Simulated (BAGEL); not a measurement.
# CH6GeS (SMILES C[S][GeH3]): B3LYP/6-31G(d) (density fitting with qzvpp-jkfit, spherical functions)

What is the energy change on altering one bond length of CH6GeS at B3LYP/6-31G* (density fitting with qzvpp-jkfit, spherical functions)? 

Program for the calculation: BAGEL 1.2.2.

1 further run of the same task is left out (set aside as unsound or not needed).

**1. The molecule**

CH6GeS has 9 atoms, charge 0, and is taken as a singlet. As SMILES, `C[S][GeH3]`. The shape is that of a PBE0-D4/def2-TZVP optimisation.

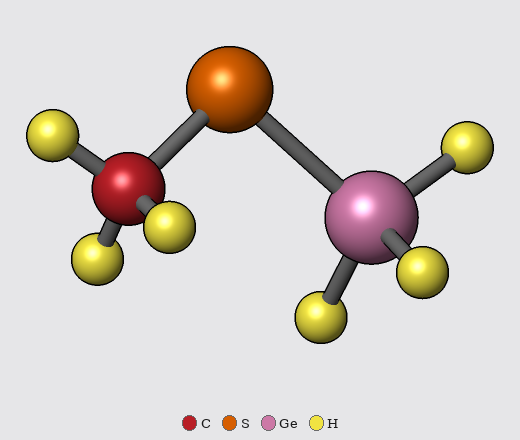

The structure, seen from a chosen angle (carbon red, sulfur orange, germanium pink, hydrogen yellow).

**2. A single-point energy at B3LYP/6-31G(d) (density fitting with qzvpp-jkfit, spherical functions)**

Input file input.json:

```json
{ "bagel": [

{
  "title": "molecule",
  "basis": "6-31gs.json",
  "df_basis": "qzvpp-jkfit",
  "angstrom": true,
  "geometry": [
    { "atom": "C", "xyz": [   -0.731400,    1.034600,   -0.884800 ] },
    { "atom": "S", "xyz": [    0.995800,    0.493000,   -0.775100 ] },
    { "atom": "Ge", "xyz": [    0.793200,   -1.010500,    0.834400 ] },
    { "atom": "H", "xyz": [   -1.388400,    0.211200,   -1.166300 ] },
    { "atom": "H", "xyz": [   -0.772000,    1.796300,   -1.663400 ] },
    { "atom": "H", "xyz": [   -1.069500,    1.475300,    0.053600 ] },
    { "atom": "H", "xyz": [    2.192100,   -1.592900,    1.068400 ] },
    { "atom": "H", "xyz": [   -0.191300,   -2.112600,    0.401600 ] },
    { "atom": "H", "xyz": [    0.260000,   -0.340700,    2.114300 ] }
  ]
},
{ "title": "ks", "xc_func": "b3lyp" },
{ "title": "print", "file": "orbitals.molden", "orbitals": true }

]}
```

The basis set 6-31G* is read from a file made from the Basis Set Exchange's data (not shown).

Started as:

```console
$ BAGEL_NUM_THREADS=1 BAGEL input.json > input.out
```

The program printed:

```text
* using 1 threads per process

  ===============================================================
  ===============================================================

  *** Geometry ***

  { "atom" : "C", "xyz" : [     -1.382146,      1.955111,     -1.672030 ] },
  { "atom" : "S", "xyz" : [      1.881789,      0.931635,     -1.464727 ] },
  { "atom" : "Ge", "xyz" : [      1.498931,     -1.909568,      1.576787 ] },
  { "atom" : "H", "xyz" : [     -2.623696,      0.399110,     -2.203988 ] },
  { "atom" : "H", "xyz" : [     -1.458869,      3.394515,     -3.143370 ] },
  { "atom" : "H", "xyz" : [     -2.021062,      2.787913,      0.101289 ] },
  { "atom" : "H", "xyz" : [      4.142469,     -3.010145,      2.018983 ] },
  { "atom" : "H", "xyz" : [     -0.361505,     -3.992235,      0.758914 ] },
  { "atom" : "H", "xyz" : [      0.491329,     -0.643830,      3.995448 ] },

  Number of auxiliary basis functions:      577

  Since a DF basis is specified, we compute 2- and 3-index integrals:
    o Being stored without compression. Storage requirement is 0.027 GB

  Number of basis functions:       76
  Number of electrons      :       60

    * METHOD: MOLECULE                             0.36

  *** Kohn-Sham DFT ***

    * Removing 15500 points whose weight is below 1.00e-10
    * Grid points: 118654

  === Nuclear Repulsion ===
   264.1407378115

       - DIIS with orbital gradients will be used.

  === KS iteration (b3lyp / 6-31gs.json) ===
      0      -2419.61635204          0.10915616           0.58
      1      -2138.78672036          0.22949031           0.45
      2      -2263.53488171          0.13025794           0.45
      3      -2379.26047627          0.16711014           0.47
      4      -2511.16986379          0.10791350           0.45
      5      -2515.86986505          0.05129778           0.45
      6      -2516.34421523          0.02528686           0.46
      7      -2516.60949664          0.01051567           0.45
      8      -2516.66359136          0.00605093           0.45
      9      -2516.67060132          0.00235110           0.52
     10      -2516.67490036          0.00034731           0.45
     11      -2516.67496333          0.00009577           0.45
     12      -2516.67496714          0.00002344           0.45
     13      -2516.67496746          0.00000282           0.46
     14      -2516.67496746          0.00000114           0.44
     15      -2516.67496746          0.00000048           0.44
     16      -2516.67496746          0.00000004           0.44
     17      -2516.67496746          0.00000003           0.45
     18      -2516.67496746          0.00000000           0.45
    * SCF iteration converged.

    * Permanent dipole moment:
           (    0.572512,     0.084346,    -0.236935) a.u.

    * METHOD: KS                                   9.33

    * METHOD: PRINT                                0.01

  ===============================================================
```

Wall time 10 s (1 thread of Intel Xeon Platinum 8488C (Sapphire Rapids), shared host); peak memory 0.48 GiB.

**3. The distorted shape**

Input file input.json:

```json
{ "bagel": [

{
  "title": "molecule",
  "basis": "6-31gs.json",
  "df_basis": "qzvpp-jkfit",
  "angstrom": true,
  "geometry": [
    { "atom": "C", "xyz": [      -0.402922,       1.446273,      -0.744059 ] },
    { "atom": "S", "xyz": [       1.324278,       0.904673,      -0.634359 ] },
    { "atom": "Ge", "xyz": [       1.121678,      -0.598827,       0.975141 ] },
    { "atom": "H", "xyz": [      -1.388400,       0.211200,      -1.166300 ] },
    { "atom": "H", "xyz": [      -0.443522,       2.207973,      -1.522659 ] },
    { "atom": "H", "xyz": [      -0.741022,       1.886973,       0.194341 ] },
    { "atom": "H", "xyz": [       2.520578,      -1.181227,       1.209141 ] },
    { "atom": "H", "xyz": [       0.137178,      -1.700927,       0.542341 ] },
    { "atom": "H", "xyz": [       0.588478,       0.070973,       2.255041 ] }
  ]
},

{ "title": "ks", "xc_func": "b3lyp" },

{ "title": "print", "file": "orbitals.molden", "orbitals": true }

]}
```

The basis set 6-31G* is read from a file made from the Basis Set Exchange's data (not shown).

Started as:

```console
$ BAGEL_NUM_THREADS=1 BAGEL input.json > input.out
```

The program printed:

```text
* using 1 threads per process

  ===============================================================
  ===============================================================

  *** Geometry ***

  { "atom" : "C", "xyz" : [     -0.761412,      2.733060,     -1.406068 ] },
  { "atom" : "S", "xyz" : [      2.502523,      1.709584,     -1.198765 ] },
  { "atom" : "Ge", "xyz" : [      2.119664,     -1.131619,      1.842749 ] },
  { "atom" : "H", "xyz" : [     -2.623696,      0.399110,     -2.203988 ] },
  { "atom" : "H", "xyz" : [     -0.838135,      4.172464,     -2.877408 ] },
  { "atom" : "H", "xyz" : [     -1.400329,      3.565862,      0.367251 ] },
  { "atom" : "H", "xyz" : [      4.763202,     -2.232196,      2.284945 ] },
  { "atom" : "H", "xyz" : [      0.259229,     -3.214286,      1.024876 ] },
  { "atom" : "H", "xyz" : [      1.112062,      0.134120,      4.261410 ] },

  Number of auxiliary basis functions:      577

  Since a DF basis is specified, we compute 2- and 3-index integrals:
    o Being stored without compression. Storage requirement is 0.027 GB

  Number of basis functions:       76
  Number of electrons      :       60

    * METHOD: MOLECULE                             0.40

  *** Kohn-Sham DFT ***

    * Removing 14894 points whose weight is below 1.00e-10
    * Grid points: 119260

  === Nuclear Repulsion ===
   262.2232072209

       - DIIS with orbital gradients will be used.

  === KS iteration (b3lyp / 6-31gs.json) ===
      0      -2420.36994249          0.10860108           0.65
      1      -2142.69805124          0.22102110           0.45
      2      -2264.81141515          0.13026811           0.46
      3      -2379.41748239          0.15727414           0.47
      4      -2508.13564045          0.12661693           0.46
      5      -2514.30768281          0.08162932           0.44
      6      -2514.83839890          0.06403488           0.45
      7      -2516.25420697          0.02698676           0.45
      8      -2516.47144719          0.01724605           0.45
      9      -2516.59542905          0.00352004           0.46
     10      -2516.60262225          0.00078125           0.45
     11      -2516.60296180          0.00025021           0.45
     12      -2516.60299229          0.00006969           0.44
     13      -2516.60299470          0.00001113           0.45
     14      -2516.60299473          0.00000660           0.45
     15      -2516.60299475          0.00000118           0.45
     16      -2516.60299475          0.00000055           0.44
     17      -2516.60299475          0.00000014           0.45
     18      -2516.60299476          0.00000007           0.44
     19      -2516.60299476          0.00000002           0.45
     20      -2516.60299475          0.00000001           0.45
    * SCF iteration converged.

    * Permanent dipole moment:
           (    0.309833,    -0.008765,    -0.338776) a.u.

    * METHOD: KS                                  10.26

    * METHOD: PRINT                                0.01

  ===============================================================
```

Run time: 11 s. Hardware: 1 thread of Intel Xeon Platinum 8488C (Sapphire Rapids), shared host; peak memory 0.48 GiB.

**4. Results**

Level: B3LYP/6-31G* (density fitting with qzvpp-jkfit, spherical functions).

| quantity | value |
| --- | --- |
| first shape: total energy | -2516.67497 Eh |
| first shape: dipole moment | 1.59 D |
| first shape: HOMO energy | -6.37 eV |
| first shape: LUMO energy | 0.00 eV |
| first shape: HOMO–LUMO gap | 6.37 eV |
| distorted shape: total energy | -2516.60299 Eh |
| distorted shape: dipole moment | 1.17 D |
| distorted shape: HOMO energy | -6.45 eV |
| distorted shape: LUMO energy | -0.59 eV |
| distorted shape: HOMO–LUMO gap | 5.85 eV |
| energy change with the C1–H4 bond stretched from 1.090 to 1.635 Å | 1.958 eV |

In words: With the C1–H4 bond stretched from 1.090 to 1.635 Å the energy rises by 1.96 eV (189 kJ/mol). The first shape isn't relaxed at this level, so the change isn't measured from a minimum.
